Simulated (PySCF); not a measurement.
Consider C7H16BN (SMILES CCCB(C)N=C(C)C).

```xyz
25

C    -3.0841    1.2032   -0.9734
C    -1.7063    0.6014   -0.7189
C    -1.6374   -0.1300    0.6219
B    -0.2193   -0.7997    0.9578
C    -0.1298   -1.9821    2.0262
N     0.8900   -0.3582    0.3427
C     1.8993    0.0703   -0.2451
C     2.7214    1.2019    0.3066
C     2.3700   -0.5077   -1.5506
H    -3.3289    1.9348   -0.2056
H    -3.1185    1.6985   -1.9420
H    -3.8466    0.4267   -0.9591
H    -0.9550    1.3945   -0.7382
H    -1.4640   -0.0973   -1.5232
H    -1.8820    0.5810    1.4165
H    -2.4212   -0.8905    0.6471
H    -0.6539   -1.7218    2.9429
H    -0.6054   -2.8799    1.6358
H     0.8933   -2.2405    2.2869
H     3.7496    0.8777    0.4590
H     2.3092    1.5436    1.2519
H     2.7326    2.0304   -0.4000
H     2.3517    0.2620   -2.3206
H     1.7298   -1.3313   -1.8539
H     3.3944   -0.8628   -1.4556
```

Geometry: GFN2-xTB.

All numbers below come from PBE0/pcSseg-1, SCF density, gas phase, non-relativistic (PySCF).

**What can the converged electron density and electron localisation function tell about the bonding?**

C–C (1.52 Å): ρ at the midpoint is about 1.6 e/Å³; the ELF peaks at about 0.95 between the atoms: a covalent bond.
C–B (1.60 Å): ρ at the midpoint is about 1.3 e/Å³; the ELF peaks at about 1 between the atoms (localised, covalent bonding).
C–H (1.09 Å): ρ is about 2 e/Å³ halfway; the ELF climbs to about 1 towards the hydrogen, as it does in any bond to H; an ordinary covalent bond to hydrogen.

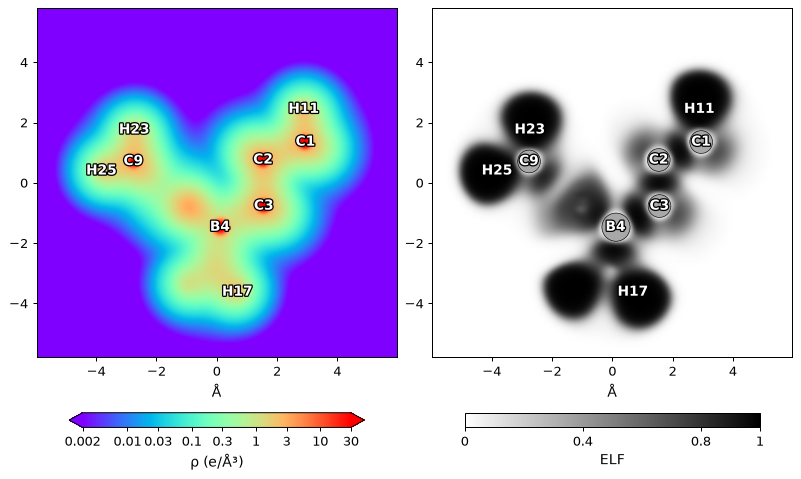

Computed electron density and electron localisation function on the plane of atoms C2, C3 and B4, in this order. Grey discs cover the atomic cores in the ELF map. 

Time and hardware: the PBE0/pcSseg-1 NMR shielding run behind this (25 atoms in its input) took 2 min of wall time on one thread of Arm Neoverse N1, with a peak memory of 1.1 GiB. The host was shared, so the time is rough.
